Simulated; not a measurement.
# Molecular dynamics of InSiH₆O₂F (part 2 of 3)

The same run, continued: InSiH₆O₂F; RKS PBE0/def2-SVP. It belongs to a series of runs on one base structure; here: dynamics from the highest image of the converged band.

Geometry of the input (Å):
```
In 0.7147  0.6271  -0.4898
F  1.7566  -1.1352  0.1117
O  0.3511  0.6163  -2.4398
O  1.2168  2.2023  0.6139
H  0.5459  -1.2525  0.3916
Si -1.2333  -1.1027  0.6876
H  0.2726  1.5132  -2.7875
H  1.5964  1.9398  1.4611
H  -2.0242  0.1454  0.3935
H  -1.8488  -2.2103  -0.0992
H  -1.3477  -1.3433  2.1571
```

### Log, continued
```
md step   108: t =    54.00 fs  T =   896.3 K  F+E_penalty+E_count = -19942.04914097 eV  E_kin = 1.042740 eV  conserved = -19941.00640076 eV  (32 SCF iters)
md step   109: t =    54.50 fs  T =   882.4 K  F+E_penalty+E_count = -19942.03246919 eV  E_kin = 1.026517 eV  conserved = -19941.00595262 eV  (28 SCF iters)
md step   110: t =    55.00 fs  T =   857.1 K  F+E_penalty+E_count = -19942.00236113 eV  E_kin = 0.997099 eV  conserved = -19941.00526236 eV  (32 SCF iters)
md step   111: t =    55.50 fs  T =   829.6 K  F+E_penalty+E_count = -19941.96970695 eV  E_kin = 0.965086 eV  conserved = -19941.00462094 eV  (32 SCF iters)
md step   112: t =    56.00 fs  T =   808.5 K  F+E_penalty+E_count = -19941.94480512 eV  E_kin = 0.940605 eV  conserved = -19941.00420044 eV  (32 SCF iters)
md step   113: t =    56.50 fs  T =   799.7 K  F+E_penalty+E_count = -19941.93444258 eV  E_kin = 0.930354 eV  conserved = -19941.00408839 eV  (32 SCF iters)
md step   114: t =    57.00 fs  T =   804.6 K  F+E_penalty+E_count = -19941.94035899 eV  E_kin = 0.936037 eV  conserved = -19941.00432213 eV  (33 SCF iters)
md step   115: t =    57.50 fs  T =   819.9 K  F+E_penalty+E_count = -19941.95865491 eV  E_kin = 0.953776 eV  conserved = -19941.00487904 eV  (33 SCF iters)
md step   116: t =    58.00 fs  T =   837.8 K  F+E_penalty+E_count = -19941.98032077 eV  E_kin = 0.974703 eV  conserved = -19941.00561733 eV  (32 SCF iters)
md step   117: t =    58.50 fs  T =   848.8 K  F+E_penalty+E_count = -19941.99370312 eV  E_kin = 0.987484 eV  conserved = -19941.00621924 eV  (32 SCF iters)
md step   118: t =    59.00 fs  T =   845.3 K  F+E_penalty+E_count = -19941.98958550 eV  E_kin = 0.983334 eV  conserved = -19941.00625124 eV  (32 SCF iters)
md step   119: t =    59.50 fs  T =   827.0 K  F+E_penalty+E_count = -19941.96762323 eV  E_kin = 0.962134 eV  conserved = -19941.00548926 eV  (32 SCF iters)
md step   120: t =    60.00 fs  T =   803.5 K  F+E_penalty+E_count = -19941.93915966 eV  E_kin = 0.934797 eV  conserved = -19941.00436276 eV  (31 SCF iters)
md step   121: t =    60.50 fs  T =   788.0 K  F+E_penalty+E_count = -19941.92052274 eV  E_kin = 0.916691 eV  conserved = -19941.00383217 eV  (32 SCF iters)
md step   122: t =    61.00 fs  T =   786.4 K  F+E_penalty+E_count = -19941.91931024 eV  E_kin = 0.914900 eV  conserved = -19941.00441031 eV  (32 SCF iters)
md step   123: t =    61.50 fs  T =   792.3 K  F+E_penalty+E_count = -19941.92727251 eV  E_kin = 0.921743 eV  conserved = -19941.00552938 eV  (32 SCF iters)
md step   124: t =    62.00 fs  T =   792.5 K  F+E_penalty+E_count = -19941.92818469 eV  E_kin = 0.921943 eV  conserved = -19941.00624202 eV  (32 SCF iters)
md step   125: t =    62.50 fs  T =   778.2 K  F+E_penalty+E_count = -19941.91142507 eV  E_kin = 0.905266 eV  conserved = -19941.00615909 eV  (32 SCF iters)
md step   126: t =    63.00 fs  T =   750.1 K  F+E_penalty+E_count = -19941.87813059 eV  E_kin = 0.872614 eV  conserved = -19941.00551699 eV  (32 SCF iters)
md step   127: t =    63.50 fs  T =   716.4 K  F+E_penalty+E_count = -19941.83818779 eV  E_kin = 0.833453 eV  conserved = -19941.00473451 eV  (28 SCF iters)
md step   128: t =    64.00 fs  T =   687.5 K  F+E_penalty+E_count = -19941.80395843 eV  E_kin = 0.799834 eV  conserved = -19941.00412413 eV  (32 SCF iters)
md step   129: t =    64.50 fs  T =   671.7 K  F+E_penalty+E_count = -19941.78525084 eV  E_kin = 0.781404 eV  conserved = -19941.00384675 eV  (33 SCF iters)
md step   130: t =    65.00 fs  T =   672.7 K  F+E_penalty+E_count = -19941.78655198 eV  E_kin = 0.782589 eV  conserved = -19941.00396315 eV  (33 SCF iters)
md step   131: t =    65.50 fs  T =   688.9 K  F+E_penalty+E_count = -19941.80594778 eV  E_kin = 0.801482 eV  conserved = -19941.00446554 eV  (33 SCF iters)
md step   132: t =    66.00 fs  T =   713.5 K  F+E_penalty+E_count = -19941.83532716 eV  E_kin = 0.830076 eV  conserved = -19941.00525132 eV  (32 SCF iters)
md step   133: t =    66.50 fs  T =   736.0 K  F+E_penalty+E_count = -19941.86224862 eV  E_kin = 0.856192 eV  conserved = -19941.00605694 eV  (32 SCF iters)
md step   134: t =    67.00 fs  T =   746.0 K  F+E_penalty+E_count = -19941.87432781 eV  E_kin = 0.867887 eV  conserved = -19941.00644068 eV  (32 SCF iters)
md step   135: t =    67.50 fs  T =   739.3 K  F+E_penalty+E_count = -19941.86605431 eV  E_kin = 0.860063 eV  conserved = -19941.00599103 eV  (32 SCF iters)
md step   136: t =    68.00 fs  T =   721.8 K  F+E_penalty+E_count = -19941.84455757 eV  E_kin = 0.839742 eV  conserved = -19941.00481583 eV  (32 SCF iters)
md step   137: t =    68.50 fs  T =   707.9 K  F+E_penalty+E_count = -19941.82734159 eV  E_kin = 0.823540 eV  conserved = -19941.00380136 eV  (33 SCF iters)
md step   138: t =    69.00 fs  T =   709.4 K  F+E_penalty+E_count = -19941.82919469 eV  E_kin = 0.825312 eV  conserved = -19941.00388254 eV  (33 SCF iters)
md step   139: t =    69.50 fs  T =   725.6 K  F+E_penalty+E_count = -19941.84902011 eV  E_kin = 0.844083 eV  conserved = -19941.00493728 eV  (32 SCF iters)
md step   140: t =    70.00 fs  T =   744.0 K  F+E_penalty+E_count = -19941.87148842 eV  E_kin = 0.865532 eV  conserved = -19941.00595667 eV  (32 SCF iters)
md step   141: t =    70.50 fs  T =   752.2 K  F+E_penalty+E_count = -19941.88128469 eV  E_kin = 0.875074 eV  conserved = -19941.00621023 eV  (32 SCF iters)
md step   142: t =    71.00 fs  T =   746.5 K  F+E_penalty+E_count = -19941.87411809 eV  E_kin = 0.868381 eV  conserved = -19941.00573749 eV  (32 SCF iters)
md step   143: t =    71.50 fs  T =   732.2 K  F+E_penalty+E_count = -19941.85682057 eV  E_kin = 0.851850 eV  conserved = -19941.00497085 eV  (32 SCF iters)
md step   144: t =    72.00 fs  T =   719.4 K  F+E_penalty+E_count = -19941.84116277 eV  E_kin = 0.836866 eV  conserved = -19941.00429673 eV  (32 SCF iters)
md step   145: t =    72.50 fs  T =   716.8 K  F+E_penalty+E_count = -19941.83778355 eV  E_kin = 0.833857 eV  conserved = -19941.00392650 eV  (29 SCF iters)
md step   146: t =    73.00 fs  T =   729.5 K  F+E_penalty+E_count = -19941.85260181 eV  E_kin = 0.848660 eV  conserved = -19941.00394193 eV  (33 SCF iters)
md step   147: t =    73.50 fs  T =   757.3 K  F+E_penalty+E_count = -19941.88532849 eV  E_kin = 0.880977 eV  conserved = -19941.00435161 eV  (33 SCF iters)
md step   148: t =    74.00 fs  T =   794.5 K  F+E_penalty+E_count = -19941.92934597 eV  E_kin = 0.924260 eV  conserved = -19941.00508605 eV  (32 SCF iters)
md step   149: t =    74.50 fs  T =   831.3 K  F+E_penalty+E_count = -19941.97302341 eV  E_kin = 0.967087 eV  conserved = -19941.00593646 eV  (32 SCF iters)
md step   150: t =    75.00 fs  T =   856.8 K  F+E_penalty+E_count = -19942.00330454 eV  E_kin = 0.996804 eV  conserved = -19941.00650058 eV  (32 SCF iters)
md step   151: t =    75.50 fs  T =   864.5 K  F+E_penalty+E_count = -19942.01205833 eV  E_kin = 1.005751 eV  conserved = -19941.00630699 eV  (32 SCF iters)
md step   152: t =    76.00 fs  T =   857.6 K  F+E_penalty+E_count = -19942.00289185 eV  E_kin = 0.997631 eV  conserved = -19941.00526046 eV  (31 SCF iters)
md step   153: t =    76.50 fs  T =   849.1 K  F+E_penalty+E_count = -19941.99183636 eV  E_kin = 0.987766 eV  conserved = -19941.00407061 eV  (32 SCF iters)
md step   154: t =    77.00 fs  T =   853.3 K  F+E_penalty+E_count = -19941.99650832 eV  E_kin = 0.992695 eV  conserved = -19941.00381332 eV  (32 SCF iters)
md step   155: t =    77.50 fs  T =   873.4 K  F+E_penalty+E_count = -19942.02079397 eV  E_kin = 1.016083 eV  conserved = -19941.00471055 eV  (31 SCF iters)
md step   156: t =    78.00 fs  T =   899.0 K  F+E_penalty+E_count = -19942.05173432 eV  E_kin = 1.045879 eV  conserved = -19941.00585518 eV  (31 SCF iters)
md step   157: t =    78.50 fs  T =   916.3 K  F+E_penalty+E_count = -19942.07226040 eV  E_kin = 1.065935 eV  conserved = -19941.00632544 eV  (31 SCF iters)
md step   158: t =    79.00 fs  T =   918.7 K  F+E_penalty+E_count = -19942.07478306 eV  E_kin = 1.068793 eV  conserved = -19941.00599038 eV  (31 SCF iters)
md step   159: t =    79.50 fs  T =   910.0 K  F+E_penalty+E_count = -19942.06387274 eV  E_kin = 1.058611 eV  conserved = -19941.00526202 eV  (25 SCF iters)
md step   160: t =    80.00 fs  T =   899.1 K  F+E_penalty+E_count = -19942.05056154 eV  E_kin = 1.045982 eV  conserved = -19941.00457923 eV  (27 SCF iters)
md step   161: t =    80.50 fs  T =   895.2 K  F+E_penalty+E_count = -19942.04559605 eV  E_kin = 1.041401 eV  conserved = -19941.00419464 eV  (26 SCF iters)
md step   162: t =    81.00 fs  T =   903.5 K  F+E_penalty+E_count = -19942.05526160 eV  E_kin = 1.051082 eV  conserved = -19941.00418001 eV  (27 SCF iters)
md step   163: t =    81.50 fs  T =   924.3 K  F+E_penalty+E_count = -19942.07983369 eV  E_kin = 1.075295 eV  conserved = -19941.00453874 eV  (26 SCF iters)
md step   164: t =    82.00 fs  T =   952.7 K  F+E_penalty+E_count = -19942.11353416 eV  E_kin = 1.108329 eV  conserved = -19941.00520538 eV  (26 SCF iters)
md step   165: t =    82.50 fs  T =   979.7 K  F+E_penalty+E_count = -19942.14573686 eV  E_kin = 1.139730 eV  conserved = -19941.00600714 eV  (29 SCF iters)
md step   166: t =    83.00 fs  T =   994.9 K  F+E_penalty+E_count = -19942.16399209 eV  E_kin = 1.157394 eV  conserved = -19941.00659761 eV  (31 SCF iters)
md step   167: t =    83.50 fs  T =   991.2 K  F+E_penalty+E_count = -19942.15961005 eV  E_kin = 1.153093 eV  conserved = -19941.00651746 eV  (31 SCF iters)
md step   168: t =    84.00 fs  T =   970.4 K  F+E_penalty+E_count = -19942.13445558 eV  E_kin = 1.128898 eV  conserved = -19941.00555746 eV  (32 SCF iters)
md step   169: t =    84.50 fs  T =   944.8 K  F+E_penalty+E_count = -19942.10336255 eV  E_kin = 1.099105 eV  conserved = -19941.00425803 eV  (31 SCF iters)
md step   170: t =    85.00 fs  T =   930.0 K  F+E_penalty+E_count = -19942.08561848 eV  E_kin = 1.081899 eV  conserved = -19941.00371950 eV  (25 SCF iters)
md step   171: t =    85.50 fs  T =   932.4 K  F+E_penalty+E_count = -19942.08915709 eV  E_kin = 1.084719 eV  conserved = -19941.00443851 eV  (26 SCF iters)
md step   172: t =    86.00 fs  T =   943.8 K  F+E_penalty+E_count = -19942.10363437 eV  E_kin = 1.097960 eV  conserved = -19941.00567440 eV  (31 SCF iters)
md step   173: t =    86.50 fs  T =   949.4 K  F+E_penalty+E_count = -19942.11079402 eV  E_kin = 1.104424 eV  conserved = -19941.00637044 eV  (32 SCF iters)
md step   174: t =    87.00 fs  T =   940.1 K  F+E_penalty+E_count = -19942.09980155 eV  E_kin = 1.093612 eV  conserved = -19941.00618950 eV  (32 SCF iters)
md step   175: t =    87.50 fs  T =   917.5 K  F+E_penalty+E_count = -19942.07287291 eV  E_kin = 1.067399 eV  conserved = -19941.00547343 eV  (32 SCF iters)
md step   176: t =    88.00 fs  T =   890.6 K  F+E_penalty+E_count = -19942.04075352 eV  E_kin = 1.036049 eV  conserved = -19941.00470488 eV  (25 SCF iters)
md step   177: t =    88.50 fs  T =   869.2 K  F+E_penalty+E_count = -19942.01543072 eV  E_kin = 1.011233 eV  conserved = -19941.00419786 eV  (26 SCF iters)
md step   178: t =    89.00 fs  T =   860.4 K  F+E_penalty+E_count = -19942.00499596 eV  E_kin = 1.000919 eV  conserved = -19941.00407708 eV  (26 SCF iters)
md step   179: t =    89.50 fs  T =   865.6 K  F+E_penalty+E_count = -19942.01139300 eV  E_kin = 1.007039 eV  conserved = -19941.00435398 eV  (26 SCF iters)
md step   180: t =    90.00 fs  T =   881.2 K  F+E_penalty+E_count = -19942.03011451 eV  E_kin = 1.025150 eV  conserved = -19941.00496486 eV  (26 SCF iters)
md step   181: t =    90.50 fs  T =   898.7 K  F+E_penalty+E_count = -19942.05125967 eV  E_kin = 1.045494 eV  conserved = -19941.00576591 eV  (32 SCF iters)
md step   182: t =    91.00 fs  T =   907.5 K  F+E_penalty+E_count = -19942.06219343 eV  E_kin = 1.055751 eV  conserved = -19941.00644208 eV  (32 SCF iters)
md step   183: t =    91.50 fs  T =   899.2 K  F+E_penalty+E_count = -19942.05264699 eV  E_kin = 1.046104 eV  conserved = -19941.00654268 eV  (32 SCF iters)
md step   184: t =    92.00 fs  T =   873.2 K  F+E_penalty+E_count = -19942.02154178 eV  E_kin = 1.015786 eV  conserved = -19941.00575545 eV  (32 SCF iters)
md step   185: t =    92.50 fs  T =   839.5 K  F+E_penalty+E_count = -19941.98108798 eV  E_kin = 0.976672 eV  conserved = -19941.00441555 eV  (29 SCF iters)
these checks for a lower state are left out or cut short: starts, cluster_reference, orbital_swaps, neighbouring_geometries, increment
1292 factors; integrals over basis functions are off by at most 2.9e-4 eV
mean field -19941.95116700 eV, -732.8531882474 hartree, gradient 8.4e-6 eV, S^2 0.000000; 0 other end points of the search recorded, 0 dependent functions left out
the calculation of the forces begins
reference -19941.95120786 eV, -732.8531897490 hartree; 33, 33 occupied and 83, 83 virtual orbitals, 1292 factors
1292 factors; integrals over basis functions are off by at most 2.9e-4 eV
mean field evaluation 1504: about -19941.9512 eV, gradient 9.3e-3 eV
mean field -19941.95116700 eV, -732.8531882474 hartree, gradient 8.4e-6 eV, S^2 0.000000; 1 other end points of the search recorded, 0 dependent functions left out
the calculation of the forces begins
reference -19941.95120786 eV, -732.8531897490 hartree; 33, 33 occupied and 83, 83 virtual orbitals, 1292 factors
md step   186: t =    93.00 fs  T =   814.6 K  F+E_penalty+E_count = -19941.95116700 eV  E_kin = 0.947599 eV  conserved = -19941.00356809 eV  (29 SCF iters)
```

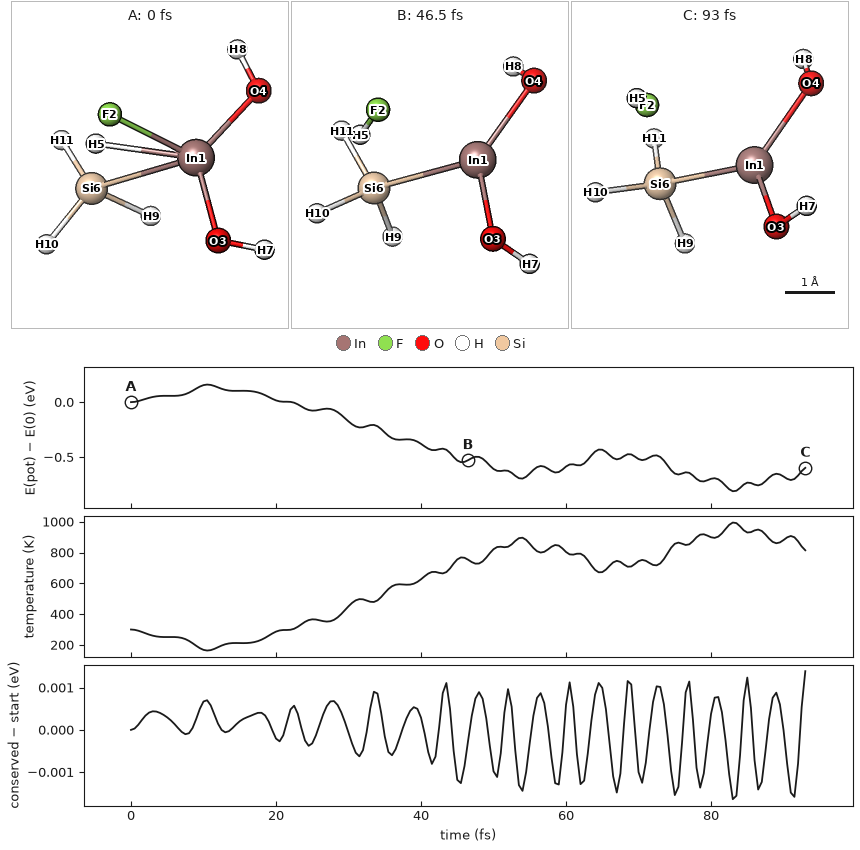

**Figure 1.** Frames of the molecular dynamics (ball-and-stick, seen at a tilt) above the curves, on which the letters mark them. The trajectory kept here has 187 frames over 93 fs. The temperature starts at 300 K, ranges from 163 to 995 K and averages 828 K over the second half. The potential energy ends 0.597 eV below its first value. The conserved quantity stays within 0.003 eV. After an unweighted best fit of the last frame on the first, the root-mean-square displacement is 0.95 Å, and H5 has moved furthest (2.31 Å).

```
Total energy: -19941.95120786 eV, -732.8531897490 hartree
Atom 0 at     0.406886     0.701318    -0.435523 Å, force     2.002618     0.709659    -0.086287 eV/Å
Atom 1 at     2.375474    -1.710348     0.079988 Å, force    -2.520713     1.422321     1.077483 eV/Å
Atom 2 at     0.835086     0.530141    -2.360401 Å, force     0.133244     0.095188    -0.408390 eV/Å
Atom 3 at     1.719205     2.010025     0.418118 Å, force    -0.745624    -0.165924     0.131505 eV/Å
Atom 4 at     3.094122    -2.117523    -0.225948 Å, force     2.383334    -1.294150    -1.072517 eV/Å
Atom 5 at    -1.107868    -0.827869     0.577823 Å, force    -1.825958    -0.546181     0.075076 eV/Å
Atom 6 at     1.643490     1.018907    -2.553926 Å, force    -0.029580     0.065596    -0.120561 eV/Å
Atom 7 at     1.363718     2.159342     1.310537 Å, force     0.368788     0.102738    -0.244390 eV/Å
Atom 8 at    -2.382150    -0.331512    -0.090460 Å, force     0.138202    -0.573172    -0.040005 eV/Å
Atom 9 at    -0.847621    -2.293107     0.442156 Å, force    -0.036568     0.134788    -0.159551 eV/Å
Atom 10 at    -1.429063    -0.495102     1.958880 Å, force     0.132257     0.049136     0.847637 eV/Å
Dipole moment:     0.127082    -0.380870     0.326802 e Å
```

### Trajectory as extended XYZ (Å, eV, eV/Å), 19 of the 187 frames kept, from step=0 to step=186
```
11
Properties=species:S:1:pos:R:3:forces:R:3 step=0 time_fs=0.0 energy=-19941.35396 temperature=300.0
In    0.7147    0.6271   -0.4898    0.0031  -0.0002  -0.0007
F     1.7566   -1.1352    0.1117   -0.0011   0.0003  -0.0023
O     0.3511    0.6163   -2.4398   -0.0002   0.0001  -0.0007
O     1.2168    2.2023    0.6139   -0.0008   0.0016   0.0005
H     0.5459   -1.2525    0.3916   -0.0034   0.0006   0.0009
Si   -1.2333   -1.1027    0.6876   -0.0034   0.0031   0.0021
H     0.2726    1.5132   -2.7875    0.0008   0.0007   0.0005
H     1.5964    1.9398    1.4611   -0.0002  -0.0012   0.0001
H    -2.0242    0.1454    0.3935    0.0035  -0.0040  -0.0007
H    -1.8488   -2.2103   -0.0992    0.0011  -0.0015   0.0010
H    -1.3477   -1.3433    2.1571    0.0006   0.0005  -0.0007
11
Properties=species:S:1:pos:R:3:forces:R:3 step=10 time_fs=5.0 energy=-19941.29655 temperature=250.9
In    0.7139    0.6380   -0.4878   -0.9112  -0.1059  -0.6448
F     1.7367   -1.1425    0.1131    0.3949  -0.5187   0.2342
O     0.3563    0.5912   -2.4577    0.1313   0.0700   0.3724
O     1.2329    2.1936    0.6154    0.2848  -0.1809   0.5929
H     0.6890   -1.3065    0.4181    0.2327  -0.1126  -0.1610
Si   -1.2220   -1.1179    0.6856   -0.5599   0.5499  -0.9306
H     0.1946    1.4973   -2.7480   -0.0072   0.0255  -0.1516
H     1.5222    1.8204    1.4679   -0.0684   0.4337  -0.2452
H    -2.0008    0.1655    0.3246    0.1429  -0.4069   0.1981
H    -1.9874   -2.2277   -0.0032    0.3611   0.2277  -0.0208
H    -1.4031   -1.3038    2.1206   -0.0011   0.0182   0.7565
11
Properties=species:S:1:pos:R:3:forces:R:3 step=21 time_fs=10.5 energy=-19941.19427 temperature=163.3
In    0.7107    0.6498   -0.4871   -1.5201  -0.3312  -0.9089
F     1.7244   -1.1576    0.1168    2.4818  -0.4979  -0.2392
O     0.3641    0.5662   -2.4715    0.1019   0.5272   0.4518
O     1.2541    2.1826    0.6231    0.1481   0.2331  -0.1344
H     0.8466   -1.4097    0.4276   -1.2300  -0.4494   0.3361
Si   -1.2145   -1.1296    0.6776   -0.3404   0.4406   1.0056
H     0.1093    1.4673   -2.7380    0.1075  -0.3583  -0.0955
H     1.4446    1.7815    1.4712    0.1811   0.1785   0.6464
H    -1.9579    0.1074    0.2947   -0.4102   0.3122   0.0479
H    -2.0542   -2.2043    0.0873    0.1858  -0.2253  -0.3170
H    -1.4522   -1.2496    2.2105    0.2945   0.1706  -0.7927
11
Properties=species:S:1:pos:R:3:forces:R:3 step=31 time_fs=15.5 energy=-19941.25078 temperature=211.5
In    0.7047    0.6596   -0.4884   -1.1125  -0.9180  -0.6228
F     1.7375   -1.1794    0.1197    0.1100  -0.9255   0.4186
O     0.3736    0.5482   -2.4761    0.2719  -0.0535   0.6759
O     1.2769    2.1737    0.6337    0.2452  -0.0463   0.7349
H     0.8191   -1.5582    0.4632    0.6996   0.8654  -0.6207
Si   -1.2112   -1.1362    0.6767   -0.4094   0.5639   0.0687
H     0.0440    1.4032   -2.7668   -0.0649   0.2159  -0.2083
H     1.3970    1.8266    1.5384   -0.0177   0.3897  -0.4010
H    -1.9956    0.1029    0.2843   -0.0623   0.0390   0.0170
H    -2.0606   -2.2225    0.1013    0.2215  -0.1253  -0.1988
H    -1.4351   -1.1646    2.1545    0.1185  -0.0053   0.1365
```

Timing: the PBE0/def2-SVP dynamics run behind this (11 atoms in its input) needed 21 min (wall time) on 2 threads of Arm Neoverse N1, with a peak memory of 0.29 GiB. The command was `dft run input.yaml --threads 2 --pin off --max-ram 3072MiB --backend cpu --events-out ev --progress --plain --runs-dir out`. The host was shared with other jobs. The program was a development build.
